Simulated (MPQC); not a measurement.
# N2H4 (SMILES NN): levels of theory compared

Aim: a comparison of 6 runs (HF/STO-3G, HF/3-21G, HF/def2-SVP, B3LYP/6-31G*, PBE0/def2-SVP, MP2/6-311G**) of N2H4. 

The calculation is run with MPQC 2.3.1.

1 further run of the same task is left out (set aside as unsound or not needed).

### 1 The structure to begin with

N2H4: 6 atoms, total charge 0, spin state singlet. SMILES: `NN`. The coordinates come from a PBE0-D4/def2-TZVP relaxation. This is one conformer, not always the lowest.

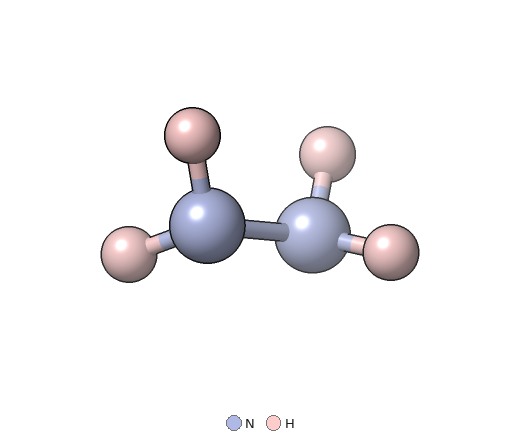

The structure, seen from a chosen angle (nitrogen light blue, hydrogen pink).

### 2 Energy and gradient at HF/STO-3G (run 1)

job.in reads:

```
molecule<Molecule>: (
   symmetry = c1
   unit = bohr
   { atoms geometry } = {
      N  [ -0.25530200 -1.32602082 0.37019735 ]
      N  [ 0.84527450 1.10322211 0.16988638 ]
      H  [ -2.03372326 -1.39386199 -0.34109557 ]
      H  [ 0.82902285 -2.55528767 -0.60981462 ]
      H  [ 0.19634254 2.08758045 -1.34113863 ]
      H  [ 0.41857434 2.08417894 1.75196509 ]
   }
)
basis<GaussianBasisSet>: (
   name = "STO-3G"
   molecule = $:molecule
   basisdir = "."
   puream = yes
)
mpqc: (
   checkpoint = no
   savestate = no
   restart = no
   do_energy = yes
   do_gradient = yes
   optimize = no
   mole<CLHF>: (
      molecule = $:molecule
      basis = $:basis
      total_charge = 0
      memory = 1000000000
      print_evals = yes
      print_npa = yes
      maxiter = 120
      value_accuracy = 1e-08
      guess_wavefunction<CLHF>: (
         molecule = $:molecule
         total_charge = 0
         memory = 1000000000
         value_accuracy = 1e-3
         basis<GaussianBasisSet>: (
            name = "STO-3G"
            molecule = $:molecule
         )
      )
   )
)
```

The basis set STO-3G is read from a file made from the Basis Set Exchange's data (not shown).

Started as:

```
$ mpqc job.in > job.out
```

Output:

```text
MPQC: Massively Parallel Quantum Chemistry
[...]
      CLSCF::init: total charge = 0
[...]
      nbasis = 14
[...]
      iter     1 energy = -109.3204665711 delta = 4.76540e-01
[...]
  LUMO is    10   A =   0.607795
  total scf energy = -109.7435099865
[...]
Value of the MolecularEnergy: -109.7435099865
  Gradient of the MolecularEnergy:
      1    0.0025211134
      2    0.0082178908
      3   -0.0305047564
      4   -0.0313144763
      5    0.0026545241
      6    0.0041334383
      7    0.0196825979
      8   -0.0006709234
      9    0.0124521174
     10   -0.0111968851
     11    0.0143873646
     12    0.0150797841
[...]
      symmetry = c1
[...]
```

Wall time 0.12 s (1 thread of Arm Neoverse V1, shared host).

### 3 Energy and gradient at HF/3-21G (run 2)

mol.in reads:

```
molecule<Molecule>: (
  symmetry = c1
  unit = angstrom
  { atoms geometry } = {
    N  [ -0.135100 -0.701700 0.195900 ]
    N  [ 0.447300 0.583800 0.089900 ]
    H  [ -1.076200 -0.737600 -0.180500 ]
    H  [ 0.438700 -1.352200 -0.322700 ]
    H  [ 0.103900 1.104700 -0.709700 ]
    H  [ 0.221500 1.102900 0.927100 ]
  }
)
basis<GaussianBasisSet>: (
  name = "3-21G"
  molecule = $:molecule
  basisdir = "."
  puream = yes
)
mpqc: (
  checkpoint = no
  savestate = no
  restart = no
  do_energy = yes
  do_gradient = yes
  optimize = no
  mole<CLHF>: (
    molecule = $:molecule
    basis = $:basis
    total_charge = 0
    memory = 1000000000
    print_evals = yes
    print_npa = yes
    maxiter = 120
    value_accuracy = 1e-08
    guess_wavefunction<CLHF>: (
      molecule = $:molecule
      total_charge = 0
      memory = 1000000000
      value_accuracy = 1e-3
      basis<GaussianBasisSet>: (
        name = "STO-3G"
        molecule = $:molecule
      )
    )
  )
)
```

The basis set 3-21G is read from a file made from the Basis Set Exchange's data (not shown).

Started as:

```
$ mpqc -o mol.out mol.in
```

Output:

```text
MPQC: Massively Parallel Quantum Chemistry
[...]
      CLSCF::init: total charge = 0
[...]
      nbasis = 14
[...]
      iter     1 energy = -109.3204666468 delta = 4.76540e-01
[...]
  LUMO is    10   A =   0.267252
  total scf energy = -110.5478936092
[...]
Value of the MolecularEnergy: -110.5478936092
  Gradient of the MolecularEnergy:
      1    0.0120496941
      2    0.0325515791
      3    0.0132026989
      4   -0.0000949732
      5   -0.0370650145
      6   -0.0022642442
      7   -0.0018839138
      8   -0.0002544284
      9   -0.0052479952
     10    0.0008056061
     11   -0.0011160765
     12   -0.0070757784
[...]
      symmetry = c1
[...]
```

It took 0.32 s on 1 thread of Arm Neoverse V1, shared host.

Run 3 isn't shown in full; the table further down has it.

### 4 Energy and forces at B3LYP/6-31G(d) (spherical functions) (run 4)

job.in reads:

```
% H4N2
molecule<Molecule>: (
   symmetry = c1
   unit = angstrom
   { atoms geometry } = {
      N  [ -0.135100 -0.701700 0.195900 ]
      N  [ 0.447300 0.583800 0.089900 ]
      H  [ -1.076200 -0.737600 -0.180500 ]
      H  [ 0.438700 -1.352200 -0.322700 ]
      H  [ 0.103900 1.104700 -0.709700 ]
      H  [ 0.221500 1.102900 0.927100 ]
   }
)
basis<GaussianBasisSet>: (
   name = "6-31G*"
   molecule = $:molecule
   basisdir = "."
   puream = yes
)
mpqc: (
   checkpoint = no
   savestate = no
   restart = no
   do_energy = yes
   do_gradient = yes
   optimize = no
   mole<CLKS>: (
      molecule = $:molecule
      basis = $:basis
      total_charge = 0
      memory = 1000000000
      print_evals = yes
      print_npa = yes
      maxiter = 120
      value_accuracy = 1e-08
      functional<StdDenFunctional>: ( name = "B3LYP" )
      integrator<RadialAngularIntegrator>: ( grid = xfine )
      guess_wavefunction<CLHF>: (
         molecule = $:molecule
         total_charge = 0
         memory = 1000000000
         value_accuracy = 1e-3
         basis<GaussianBasisSet>: (
            name = "STO-3G"
            molecule = $:molecule
         )
      )
   )
)
```

The basis set 6-31G* is read from a file made from the Basis Set Exchange's data (not shown).

Started as:

```
$ mpqc job.in > job.out
```

Output:

```text
MPQC: Massively Parallel Quantum Chemistry
[...]
      CLSCF::init: total charge = 0
[...]
      nbasis = 14
[...]
      iter     1 energy = -109.3204666468 delta = 4.76540e-01
[...]
  Integrated electron density error = -0.000193301429
  iter     1 energy = -111.6870047169 delta = 1.52597e-01
  Integrated electron density error = -0.000104241836
  iter     2 energy = -111.8388632566 delta = 3.56248e-02
[...]
  Integrated electron density error = -0.000000034580
  iter    10 energy = -111.8537444577 delta = 4.07223e-07
  Integrated electron density error = -0.000000034580
  iter    11 energy = -111.8537444577 delta = 9.51214e-08
  Integrated electron density error = -0.000000034580
  iter    12 energy = -111.8537444577 delta = 2.59048e-08
[...]
  LUMO is    10   A =   0.080937
  total scf energy = -111.8537444577
[...]
  Integrated electron density error = -0.000000034696
  Total Gradient:
[...]
Value of the MolecularEnergy: -111.8537444577
  Gradient of the MolecularEnergy:
      1    0.0016893240
      2    0.0038523238
      3   -0.0075021475
      4   -0.0083940279
      5   -0.0013205597
      6    0.0013575945
      7    0.0047607481
      8    0.0009315428
      9    0.0027784987
     10   -0.0022603396
     11    0.0025717324
     12    0.0031838415
[...]
        symmetry = c1
[...]
```

Wall time 14 s (1 thread of Arm Neoverse V1, shared host).

Run 5 isn't shown in full; the table further down has it.

### 5 Energy and gradient at MP2/6-311G(d,p) (run 6)

job.in reads:

```
% emacs should use -*- KeyVal -*- mode
molecule<Molecule>: (
  symmetry = c1
  unit = angstrom
  { atoms geometry } = {
    N  [ -0.135100      -0.701700       0.195900 ]
    N  [ 0.447300       0.583800       0.089900 ]
    H  [ -1.076200      -0.737600      -0.180500 ]
    H  [ 0.438700      -1.352200      -0.322700 ]
    H  [ 0.103900       1.104700      -0.709700 ]
    H  [ 0.221500       1.102900       0.927100 ]
  }
)
basis<GaussianBasisSet>: (
  name = "6-311G**"
  molecule = $:molecule
  basisdir = "."
  puream = yes
)
mpqc: (
  checkpoint = no
  savestate = no
  restart = no
  do_energy = yes
  do_gradient = yes
  optimize = no
  mole<MBPT2>: (
    molecule = $:molecule
    basis = $:basis
    memory = 1000000000
    method = mp
    nfzc = 2
    reference<CLHF>: (
      molecule = $:molecule
      basis = $:basis
      total_charge = 0
      memory = 1000000000
      print_evals = yes
      maxiter = 120
      value_accuracy = 1e-08
      guess_wavefunction<CLHF>: (
        molecule = $:molecule
        total_charge = 0
        memory = 1000000000
        value_accuracy = 1e-3
        basis<GaussianBasisSet>: (
          name = "STO-3G"
          molecule = $:molecule
        )
      )
    )
  )
)
```

The basis set 6-311G** is read from a file made from the Basis Set Exchange's data (not shown).

Started as:

```
$ mpqc -o job.out job.in
```

Output:

```text
MPQC: Massively Parallel Quantum Chemistry
[...]
      CLSCF::init: total charge = 0
[...]
      nbasis = 14
[...]
      iter     1 energy = -109.3204666468 delta = 4.76540e-01
[...]
  LUMO is    10   A =   0.157162
  total scf energy = -111.2110611859
[...]
  MP2 correlation energy [au]:         -0.372431220137
  MP2 energy [au]:                   -111.583492406065
[...]
Value of the MolecularEnergy: -111.5834924061
  Gradient of the MolecularEnergy:
      1    0.0032652268
      2    0.0060065982
      3   -0.0045066170
      4   -0.0064305211
      5   -0.0048111707
      6    0.0016020459
      7    0.0002539968
      8   -0.0001876505
      9    0.0012698364
     10    0.0000520412
     11   -0.0009549207
     12    0.0013449804
[...]
        symmetry = c1
[...]
```

Wall time 18 s (1 thread of Arm Neoverse V1, shared host); peak memory 0.4 GiB.

### 6 All runs side by side

```tsv
run	level	starting guess	integration grid	energy (Eh)	HOMO energy (eV)	LUMO energy (eV)	HOMO–LUMO gap (eV)	wall time
1	HF/STO-3G	STO-3G	–	-109.743510	-9.14	16.54	25.68	0.12 s
2	HF/3-21G	STO-3G	–	-110.547894	-10.63	7.27	17.90	0.32 s
3	HF/def2-SVP	STO-2G	–	-111.093165	-10.92	4.85	15.77	2.1 s
4	B3LYP/6-31G* (spherical functions)	STO-3G	xfine	-111.853744	-6.43	2.20	8.63	14 s
5	PBE0/def2-SVP	STO-3G	xfine	-111.649344	-6.76	1.88	8.64	23 s
6	MP2/6-311G**	STO-3G	–	-111.583492	-10.93	4.28	15.21	18 s
```

### 7 Results

| quantity | value |
| --- | --- |
| run 6: total energy | -111.58349 Eh |
| run 6: HOMO energy (Hartree–Fock orbitals) | -10.93 eV |
| run 6: LUMO energy (Hartree–Fock orbitals) | 4.28 eV |
| run 6: HOMO–LUMO gap (Hartree–Fock orbitals) | 15.21 eV |
| run 6: correlation energy (2 core orbitals frozen) | -372.4 mEh |
| run 6: largest force on an atom | 0.421 eV/Å |

Over runs 1, 2, 3, 4, 5 the HOMO–LUMO gap runs from 8.63 eV (B3LYP/6-31G*) to 25.68 eV (HF/STO-3G). The two ends differ in method and basis. Totals of different functionals can't be ranked against each other. In run 1 the basis is minimal, so the values are rough. All runs together took 57 s, the longest 23 s.
